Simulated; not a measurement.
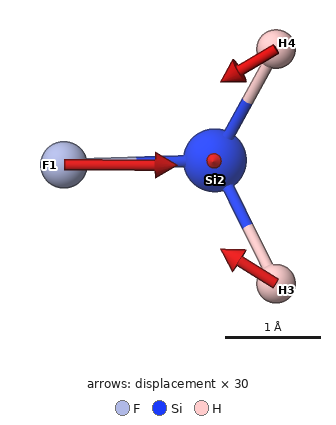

A relaxation of SiH$_{2}$F (multiplicity 2). The starting structure is drawn; red arrows show the displacements, magnified 30 times. The two geometries are superimposed by the best rigid fit.

A ball-and-stick model, seen face on.

Method: UKS PBE0-D4/def2-TZVP.

The input:
```yaml
crystal:
  periodic: [false, false, false]
  atoms:
    - {symbol: F, position_ang: [1.273707, 0.671175, -0.468405]}
    - {symbol: Si, position_ang: [-0.071675, -0.257410, -0.293213]}
    - {symbol: H, position_ang: [-1.272906, 0.654848, -0.211456]}
    - {symbol: H, position_ang: [0.070874, -1.068613, 0.973074]}
basis:
  gaussian: {orbitals: def2-TZVP}
magnetization: {spin_polarized: true, initial_magnetization: 1}
hamiltonian: {xc: pbe0, dispersion: d4}
relax: {f_tol: 0.005, max_steps: 200}
```

Launched with:
```bash
dft run in.yaml --threads 2 --pin off --events-out ev --progress --plain --max-ram 4352MiB
```

Which element moves most?

Fluorine: up to 0.040 Å, against 0.023 Å for hydrogen.

Describe the change and its energy.

The energy falls by 3.25 kJ/mol in 4 geometry steps. Largest force component: 1 eV/Å at the start, 0.0036 eV/Å at the end. F1 moves most after the best rigid fit: 0.040 Å. By element the largest moves are F 0.040 Å, H 0.023 Å, Si 0.005 Å. Among the contacts that change: F1–Si2 1.644 → 1.604 Å, Si2–H3 1.511 → 1.490 Å.

Cost: the PBE0-D4/def2-TZVP run behind this (4 atoms in its input) took 4.8 s of wall time on 2 threads of Arm Neoverse V2. The host was shared, so the time is rough. The program was a development build.
